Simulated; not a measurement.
# Relaxation around a Na interstitial in BN

A Na interstitial in BN, a crystal with space group F4̄3m: neutral, in a supercell of 129 atoms whose total spin moment was set to 1 μB. The atoms were relaxed with r²SCAN.

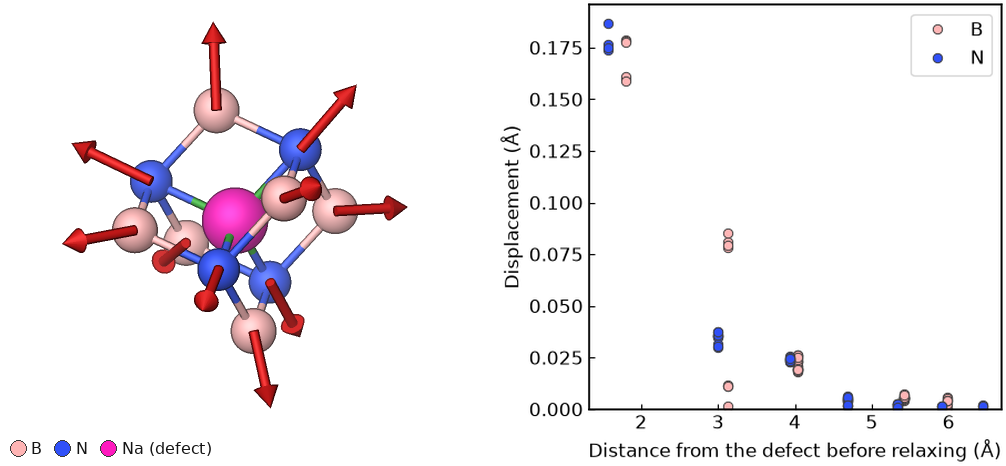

Left: the surroundings of the defect before relaxing, with arrows 8 times as long as the displacements. Right: how far each other atom moves.

The nearest neighbours of the Na atom are four N. Their distance from it grows from 1.56 to 1.74 Å on average. The largest displacement of another atom is 0.19 Å; beyond 5.1 Å, half the shortest distance between a defect and its periodic image, no atom moves by more than 0.01 Å.

Cost of the run (relaxation of atoms, r2SCAN, spin-polarised, NaB64N64, 129 atoms, k-mesh 1×1×1, cutoff 500 eV): 9.1 min of wall time on 4 threads of Arm Neoverse V2, shared host.
